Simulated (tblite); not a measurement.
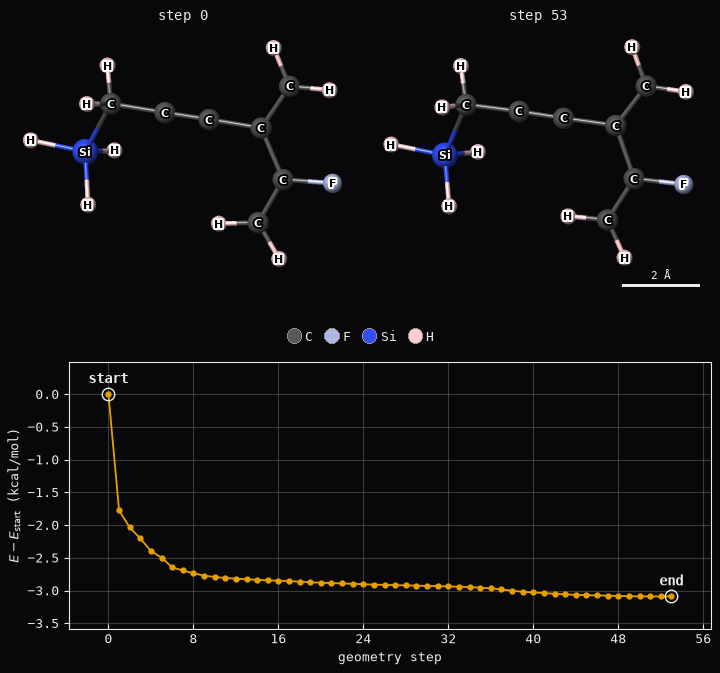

First and last geometry of a relaxation of C7H9FSi, with the history of the run. Style: ball-and-stick. Shown at a tilt.

The calculation used tblite 0.8.0, GFN2-xTB geometry optimisation, gas phase. 

Read the history and describe the run.

Answer. It converged. The energy falls by 3.09 kcal/mol in 53 geometry steps. The atom that moves furthest after the best rigid fit is an H atom (0.27 Å). By element the largest moves are H 0.27 Å, C 0.17 Å, Si 0.15 Å, F 0.10 Å. Near-neighbour distances that change, for instance: C–Si 1.864 → 1.915 Å, C–C 1.478 → 1.438 Å, H–Si 1.493 → 1.464 Å, C–C 1.358 → 1.339 Å. Among the angles between lasting bonds that change: C–C–C 121.1° → 115.9°, C–C–C 117.4° → 122.0°, C–C–H 123.6° → 120.3°.

| step | E − E(0), kcal/mol |
| --- | --- |
| 0 | 0.00 |
| 1 | -1.78 |
| 2 | -2.04 |
| 3 | -2.20 |
| 4 | -2.40 |
| 5 | -2.50 |
| 6 | -2.65 |
| 7 | -2.69 |
| 8 | -2.74 |
| 9 | -2.77 |
| 10 | -2.79 |
| 12 | -2.82 |
| 15 | -2.84 |
| 17 | -2.86 |
| 19 | -2.87 |
| 21 | -2.89 |
| 24 | -2.90 |
| 26 | -2.91 |
| 28 | -2.92 |
| 30 | -2.93 |
| 33 | -2.94 |
| 35 | -2.96 |
| 37 | -2.98 |
| 39 | -3.02 |
| 42 | -3.05 |
| 44 | -3.07 |
| 46 | -3.07 |
| 48 | -3.08 |
| 51 | -3.09 |
| 53 | -3.09 |

Timing: the GFN2-xTB geometry optimisation behind this (18 atoms in its input) took 0.43 s of wall time on one thread of Arm Neoverse V1, with a peak memory of 0.18 GiB. The host was shared, so the time is rough.
